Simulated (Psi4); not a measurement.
# CCSD/def2-SVPD run of CH3FMg (SMILES [CH3][Mg][F])

What is the energy change on altering one bond length of CH3FMg at CCSD/def2-SVPD? 

Program for the calculation: Psi4 1.11.

### Step 1. Starting point

CH3FMg has 6 atoms, charge 0, and is taken as a singlet. As SMILES, `[CH3][Mg][F]`. The shape comes from GFN1-xTB, which is rough for such elements, and wasn't checked as a minimum.

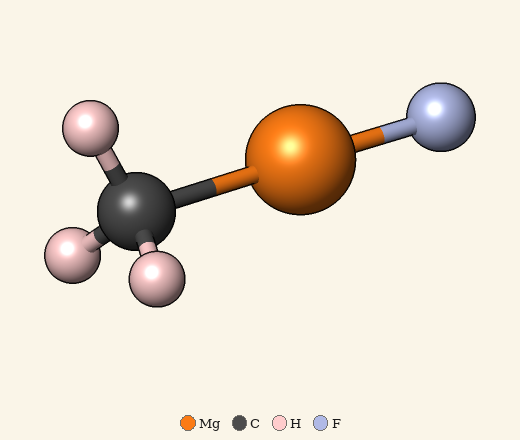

The structure, seen from a chosen angle (magnesium orange, carbon dark grey, hydrogen pink, fluorine light blue).

### Step 2. A single-point energy at CCSD/def2-SVPD

ch3fmg_ase.py reads:

```python
import numpy as np
from ase.calculators.psi4 import Psi4
from ase import Atoms

atoms = Atoms(['Mg', 'C', 'H', 'H', 'H', 'F'], positions=[
    [-0.017630, 0.002740, -1.251670],
    [0.001890, -0.001730, 0.779460],
    [-0.432200, 0.921930, 1.155870],
    [1.027010, -0.085090, 1.134990],
    [-0.574530, -0.845550, 1.153070],
    [-0.004540, 0.007710, -2.971710],
])
calc = Psi4(atoms=atoms, method='ccsd', basis='def2-SVPD', memory='1600MB', num_threads=1, charge=0, multiplicity=1, label='psi4-calc')
calc.psi4.set_options({'puream': True, 'e_convergence': 1e-09, 'd_convergence': 1e-08, 'scf_type': 'pk', 'num_frozen_docc': 3})
atoms.calc = calc

print(f'energy: {atoms.get_potential_energy():.6f} eV')
```

Launch:

```console
$ python ch3fmg_ase.py
```

psi4-calc.dat:

```text
[...]
  Running in c1 symmetry.
[...]
  Nuclear repulsion =   79.918315118910485
[...]
  Multiplicity = 1
[...]
  Nalpha       = 15
  Nbeta        = 15
[...]
    Number of basis functions: 88
[...]
   @RHF iter   1:  -338.36707043071641   -1.03178e+00   7.08028e-03 DIIS/ADIIS
[...]
   @RHF iter  11:  -338.54629027278446   -1.13687e-12   1.98419e-09 DIIS
[...]
    Orbital Energies [Eh]
    ---------------------
    Doubly Occupied:
       1A    -49.019262     2A    -26.189370     3A    -11.191110
       4A     -3.769630     5A     -2.292090     6A     -2.291862
       7A     -2.291861     8A     -1.433442     9A     -0.892061
      10A     -0.586145    11A     -0.555716    12A     -0.555715
      13A     -0.534388    14A     -0.534231    15A     -0.378920
[...]
  @RHF Final Energy:  -338.54629027278446
   => Energetics <=
    Nuclear Repulsion Energy =             79.9183151189104848
    One-Electron Energy =                -631.8976025814671402
    Two-Electron Energy =                 213.4329971897721521
    Total Energy =                       -338.5462902727844607
[...]
 Multipole Moments:
 ------------------------------------------------------------------------------------
     Multipole            Electronic (a.u.)      Nuclear  (a.u.)        Total (a.u.)
 ------------------------------------------------------------------------------------
 L = 1.  Multiply by 2.5417464519 to convert [e a0] to [Debye]
 Dipole X            :         -0.0699997            0.0381739           -0.0318258
 Dipole Y            :          0.0179084           -0.0213299           -0.0034215
 Dipole Z            :         -7.6855173            8.4054552            0.7199379
 Magnitude           :                                                    0.7206491
[...]
      * MP2 total energy                      = -338.948907786570544
[...]
      * CCSD total energy                     = -338.968235053733565
```

The script printed:

```text
energy: -9223.795494 eV
```

Wall time 14 s (1 thread of AMD EPYC 9R45 (Zen 5), shared host); peak memory 0.63 GiB.

### Step 3. The distorted shape at the same level

ch3fmg.py reads:

```python
import psi4

psi4.set_memory(1600000000)
psi4.set_num_threads(1)
psi4.set_output_file('output.dat', False)

geom = psi4.geometry("""
Mg    -0.041054     0.008104    -3.689023
C      0.001890    -0.001730     0.779460
H     -0.432200     0.921930     1.155870
H      1.027010    -0.085090     1.134990
H     -0.574530    -0.845550     1.153070
F     -0.027964     0.013074    -5.409063
units angstrom
symmetry c1
""")

options = {'basis': 'def2-SVPD', 'puream': True, 'e_convergence': 1e-09, 'd_convergence': 1e-08, 'scf_type': 'pk', 'num_frozen_docc': 3}
psi4.set_options(options)

result, w = psi4.energy("ccsd", molecule=geom, return_wfn=True)
print('E =', round(result, 9))
for k, v in sorted(psi4.core.scalar_variables().items()):
    print(f'{k:45s} {v:18.10f}')
```

Launch:

```console
$ python ch3fmg.py
```

output.dat:

```text
[...]
  Running in c1 symmetry.
[...]
  Nuclear repulsion =   62.024885413048757
[...]
  Multiplicity = 1
[...]
  Nalpha       = 15
  Nbeta        = 15
[...]
    Number of basis functions: 88
[...]
   @RHF iter   1:  -338.09775768003033   -1.05966e+00   7.44228e-03 DIIS/ADIIS
[...]
   @RHF iter  12:  -338.38600296589726   -3.16618e-11   6.91590e-09 DIIS
[...]
    Orbital Energies [Eh]
    ---------------------
    Doubly Occupied:
       1A    -49.123167     2A    -26.212305     3A    -11.254183
       4A     -3.859767     5A     -2.382227     6A     -2.382227
       7A     -2.381597     8A     -1.455856     9A     -0.891145
      10A     -0.607682    11A     -0.577114    12A     -0.577114
      13A     -0.545361    14A     -0.545156    15A     -0.237388
[...]
  @RHF Final Energy:  -338.38600296589726
   => Energetics <=
    Nuclear Repulsion Energy =             62.0248854130487572
    One-Electron Energy =                -594.7571971195388869
    Two-Electron Energy =                 194.3463087405928889
    Total Energy =                       -338.3860029658972053
[...]
 Multipole Moments:
 ------------------------------------------------------------------------------------
     Multipole            Electronic (a.u.)      Nuclear  (a.u.)        Total (a.u.)
 ------------------------------------------------------------------------------------
 L = 1.  Multiply by 2.5417464519 to convert [e a0] to [Debye]
 Dipole X            :         -0.1203512            0.0926270           -0.0277242
 Dipole Y            :          0.0319828           -0.0337994           -0.0018166
 Dipole Z            :        -13.9238998           14.0715042            0.1476043
 Magnitude           :                                                    0.1501964
[...]
      * MP2 total energy                      = -338.813830054691778
[...]
      * CCSD total energy                     = -338.849887356012516
```

The script printed:

```text
E = -338.849887356
CC D1 DIAGNOSTIC                                    0.1219778270
CC D2 DIAGNOSTIC                                    0.5778626473
CC NEW D1 DIAGNOSTIC                                0.1219778270
CC T1 DIAGNOSTIC                                    0.0273792479
CCSD CORRELATION ENERGY                            -0.4638843901
CCSD DOUBLES ENERGY                                -0.4638843901
CCSD ITERATIONS                                    18.0000000000
CCSD OPPOSITE-SPIN CORRELATION ENERGY              -0.3800705616
CCSD SAME-SPIN CORRELATION ENERGY                  -0.0838138285
CCSD SINGLES ENERGY                                 0.0000000000
CCSD TOTAL ENERGY                                -338.8498873560
CURRENT CORRELATION ENERGY                         -0.4638843901
CURRENT ENERGY                                   -338.8498873560
CURRENT REFERENCE ENERGY                         -338.3860029659
DD SOLVATION ENERGY                                 0.0000000000
HF KINETIC ENERGY                                 337.4682172513
HF POTENTIAL ENERGY                              -675.8542202172
HF TOTAL ENERGY                                  -338.3860029659
HF VIRIAL RATIO                                     2.0027196212
MP2 CORRELATION ENERGY                             -0.4278270888
MP2 DOUBLES ENERGY                                 -0.4278270888
MP2 OPPOSITE-SPIN CORRELATION ENERGY               -0.3286248384
MP2 SAME-SPIN CORRELATION ENERGY                   -0.0992022504
MP2 SINGLES ENERGY                                 -0.0000000000
MP2 TOTAL ENERGY                                 -338.8138300547
NUCLEAR REPULSION ENERGY                           62.0248854130
ONE-ELECTRON ENERGY                              -594.7571971195
PCM POLARIZATION ENERGY                             0.0000000000
PE ENERGY                                           0.0000000000
SCF ITERATION ENERGY                             -338.3860029659
SCF ITERATIONS                                     12.0000000000
SCF TOTAL ENERGY                                 -338.3860029659
TWO-ELECTRON ENERGY                               194.3463087406
```

Wall time 15 s (1 thread of AMD EPYC 9R45 (Zen 5), shared host); peak memory 0.62 GiB.

### Step 4. What came out

Level: CCSD/def2-SVPD, 3 core orbitals frozen.

| quantity | value |
| --- | --- |
| first shape: total energy | -338.96824 Eh |
| first shape: HOMO energy (Hartree–Fock orbitals) | -10.31 eV |
| first shape: LUMO energy (Hartree–Fock orbitals) | 0.93 eV |
| first shape: HOMO–LUMO gap (Hartree–Fock orbitals) | 11.24 eV |
| first shape: correlation energy (3 core orbitals frozen) | -421.9 mEh |
| first shape: T1 diagnostic | 0.012 |
| distorted shape: total energy | -338.84989 Eh |
| distorted shape: HOMO energy (Hartree–Fock orbitals) | -6.46 eV |
| distorted shape: LUMO energy (Hartree–Fock orbitals) | -1.38 eV |
| distorted shape: HOMO–LUMO gap (Hartree–Fock orbitals) | 5.08 eV |
| distorted shape: correlation energy (3 core orbitals frozen) | -463.9 mEh |
| distorted shape: T1 diagnostic | 0.027 |
| energy change with the Mg1–C2 bond stretched from 2.031 to 4.469 Å | 3.220 eV |

What this shows: With the Mg1–C2 bond stretched from 2.031 to 4.469 Å the energy rises by 3.22 eV (311 kJ/mol). The first shape isn't relaxed at this level, so the change isn't measured from a minimum. The T1 diagnostic (distorted shape) of 0.027 is above the customary mark for such species, so a single reference may not serve.
